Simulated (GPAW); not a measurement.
# Sc chain with an Au atom on top of one atom: one junction, four ways to compute it

The conductance of a Sc chain with an Au atom on top of one atom at zero bias, for electrons of each energy, on one geometry (GPAW), by PBE and DZP basis; PBE and SZP basis; PBE and SZ basis; LDA and DZP basis. SZ, SZP and DZP are atomic-orbital bases of growing size. The atoms stand where they were built, without relaxation. Spin–orbit coupling is left out. Both spins are treated alike.

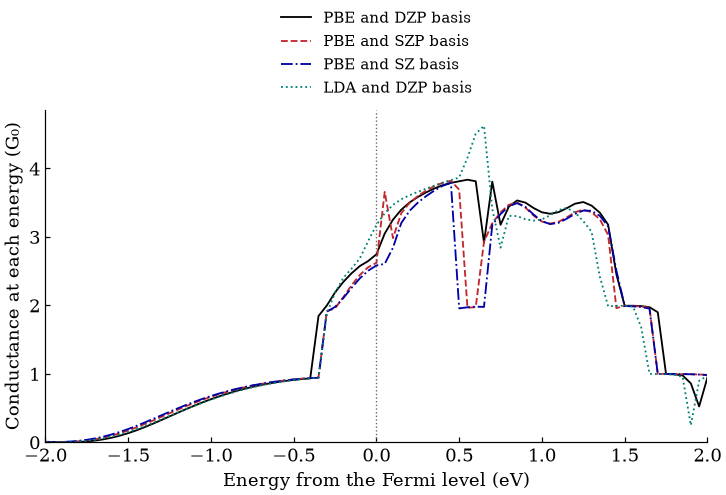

```
              run  conductance at the Fermi level (G₀ = 2e²/h)
PBE and DZP basis                                         2.75
PBE and SZP basis                                         2.62
 PBE and SZ basis                                         2.58
LDA and DZP basis                                         3.17
```

At the Fermi level the conductances lie within 23 % of each other. The largest difference from the first one anywhere in the window is 1.9 G₀. Peaks and dips narrower than the step between energies can be missed or misdrawn.

Measured cost of this study's runs, whether or not they are used above (GPAW, transmission, Sc13Au, 14 atoms, k-mesh 1×1×2, transverse mesh 1×1), all on 1 thread of Arm Neoverse V2, shared host:

| level | basis | wall time |
| --- | --- | --- |
| PBE, LCAO | dzp | 2.6 min |
| PBE, LCAO | szp(dzp) | 1.8 min |
| PBE, LCAO | sz(dzp) | 78 s |
| LDA, LCAO | dzp | 2.4 min |
